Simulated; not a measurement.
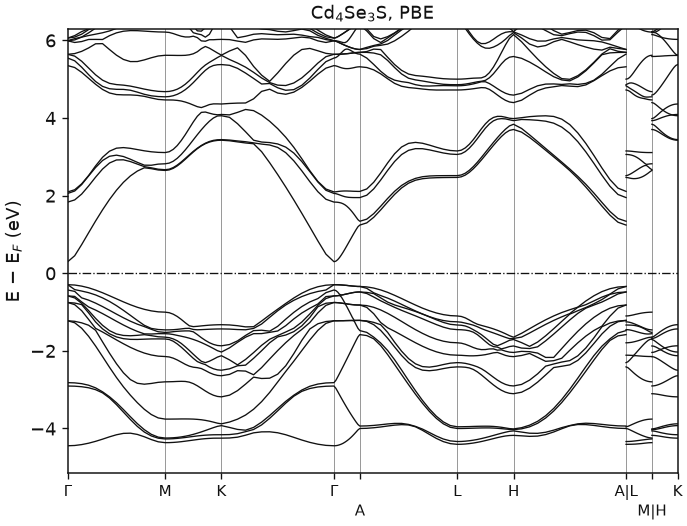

Band structure. Energies are counted from the Fermi level.

Which Bravais lattice do the labels of the path belong to?

A hexagonal (primitive) lattice: the path Γ–M–K–Γ–A–L–H–A|L–M|H–K runs through the special points of its Brillouin zone.

Structure: Cd₄Se₃S, space group P3m1, 8 atoms in the cell.

Computed with an electronic-structure code: DFT PBE, scalar-relativistic, plane waves, PAW, no spin polarisation, 12×12×4 k mesh, 420 eV cutoff.

Read off the fundamental gap and say whether it is direct.

A semiconductor. The gap along this path is 0.59 eV and direct: both edges lie at Γ.

What are the direct gaps at Γ, A and L?

The direct gaps are 0.59 eV at Γ, 1.58 eV at A and 3.57 eV at L.

The structure is an invented one, so it need not be a known or stable phase.

Run time: the PBE single point behind this (8 atoms in its input) needed 17 min of wall time on one thread of AMD EPYC (Zen 3), with a peak memory of 2.2 GiB. The host was shared, and the program was a development build.
